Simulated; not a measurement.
**Single-point calculation, with input and output: Si₃C**

The run: single-point calculation of Si₃C (P-4m2, 4 atoms in the cell). Method and program: DFT, PBE, plane waves, PAW.

The structure was built on a prototype by a generator. The geometry comes from this level: r2SCAN.

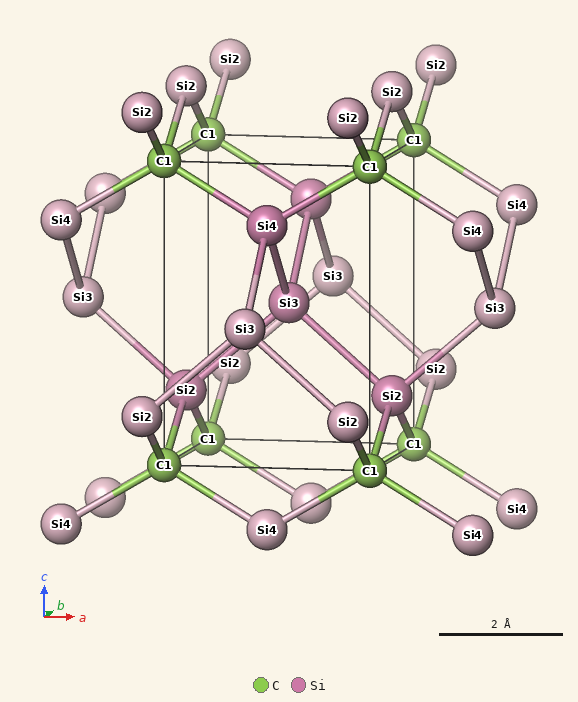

Fig. 1: The input geometry (ball-and-stick view of the cell of the calculation, seen slightly off an axis; neighbours outside the cell are drawn fainter; atoms are numbered from 1 in the order of the input). Near neighbours in the crystal (not all of them lie inside the picture): C has 4 Si at 1.99 Å; Si has 2 C at 1.99 Å and 2 Si at 2.27 Å; Si has 4 Si at 2.27 Å.

Input file
```yaml
crystal:
  lattice:
    - [3.4318102017, 0.0, 0.0]
    - [0.0, 3.4318102017, 0.0]
    - [0.0, 0.0, 5.0004336163]
  atoms:
    - { symbol: C, position: [0.0, 0.0, 0.0] }
    - { symbol: Si, position: [0.0, 0.5, 0.2031984776] }
    - { symbol: Si, position: [0.5, 0.5, 0.5] }
    - { symbol: Si, position: [0.5, 0.0, 0.7968015224] }
kpoints:
  mp_grid: { grid: [6, 6, 4] }
hamiltonian:
  xc: pbe
scf:
  occupations: { method: fermi_dirac, width: 0.02 }
  n_extra_bands: 5
  mixing: { beta: -0.3 }
  max_iter: 68
output:
  forces: true
  stress: true
  eigenvalues: true
```

Command:
```bash
dft run input.yaml --threads 4 --pin off --max-ram 3686MiB --backend cpu --events-out ev --progress --plain --runs-dir out
```

Log
```
Error: invalid value for `scf.mixing.beta`: must be finite and in (0, 1]; got -0.3
```

What the run reported

- outcome: refused by the program
- space group (tolerance 0.01 Å): P-4m2 (115)
- hardware: 4 CPU threads, shared host

Some settings of this run were drawn to be unusual or wrong. The program refused the input: “invalid value for `scf.mixing.beta`: must be finite and in (0, 1]; got -0.3”

The run behind this (4 atoms in its input) lasted 0.02 s of wall time on 4 threads (processor not recorded). The program was a development build.
